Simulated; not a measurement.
## black phosphorene bilayer, AB: gap against displacement field D/eps0, fitted and tested on a withheld row

System: black phosphorene bilayer, AB, 8 P in the cell. Cell as run: a = 4.318, b = 3.307, c = 44.938 Å, angles 90.0, 90.0, 90.0°, 8 atoms. From the study “The black phosphorene bilayer (AB) between two gates”.

Method: plane-wave DFT, PBE-D3(BJ), built-in PAW (set soft_1); response to a displacement field between two gates; PAW set soft_1.

The smaller of the gaps on the path and on the k-mesh, counted as 0 under 0.03 eV.

Results; the value marked ? is withheld:

| displacement field D/eps0 (V/nm) | gap (eV) |
| --- | --- |
| -1.8095 | 0.0970 |
| 0 | 0.1020 |
| 0.90476 | 0.1008 |
| 1.8095 | ? |
| 2.7143 | 0.0909 |
| 3.619 | 0.0825 |

Q: Choose a law, fit it, and give the withheld gap (displacement field D/eps0 = 1.8095 V/nm).

**Law.** A field shifts band edges to first order where they sit on different layers and to second order through mixing, so the gap is fitted as a parabola in the field. In symbols, E_g = c0 + c1 D + c2 D², with gap in eV.

**Fit.** Least squares on 5 rows gives c0 = 0.101971, c1 = 2.6127e-5 and c2 = -0.0014985.

| displacement field D/eps0 (V/nm) | computed | fit | computed − fit |
| --- | --- | --- | --- |
| -1.8095 | 0.0970 | 0.09702 | -0.00002 |
| 0 | 0.1020 | 0.10197 | 0.00003 |
| 0.90476 | 0.1008 | 0.10077 | 0.00003 |
| 2.7143 | 0.0909 | 0.09100 | -0.00010 |
| 3.619 | 0.0825 | 0.08244 | 0.00006 |

The linear term is 2.6e-5 eV per V/nm and the quadratic one -0.0015 eV per (V/nm)².

**Prediction.** At displacement field D/eps0 = 1.8095 V/nm the law predicts 0.09711 eV. The computed value is 0.0970 eV, 0.00011 below the prediction (0.1 % of it). The row lies between fitted rows, so this is an interpolation. The miss is 2 times the rms residual of the fit, 0.00006.

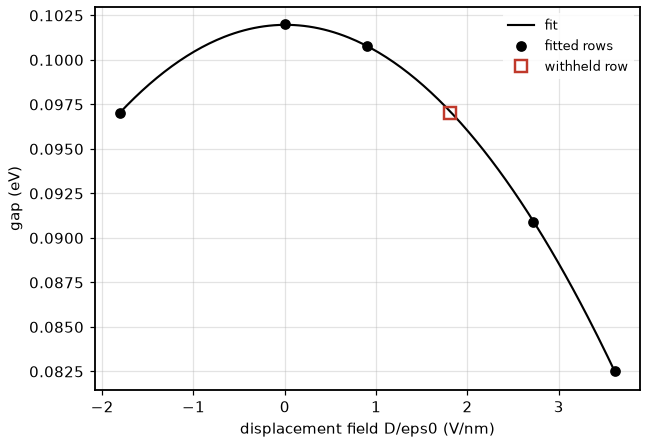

The rows, the fitted law and the withheld row.

Wall times in the study that this comes from, which may hold more runs than are used here (PBE-D3(BJ), P, 8 atoms, k-mesh 16×22×1, cutoff 420 eV), all on 4 threads of Arm Neoverse V1, shared host:

| run | runs | wall time |
| --- | --- | --- |
| SCF, bands and DOS | 3 | 2 to 2.2 min each |
| SCF and bands | 3 | 2 to 2.2 min each |

[Hosts, paths, dates, database ids (printed as entryN), source tags and the programs' standing remarks are cut or masked in the printed files.]

[Maps of the electrostatic potential energy from the program leave out the sawtooth potential of an applied field or a dipole correction, so their vacuum need not be flat; planar profiles and work functions include it.]
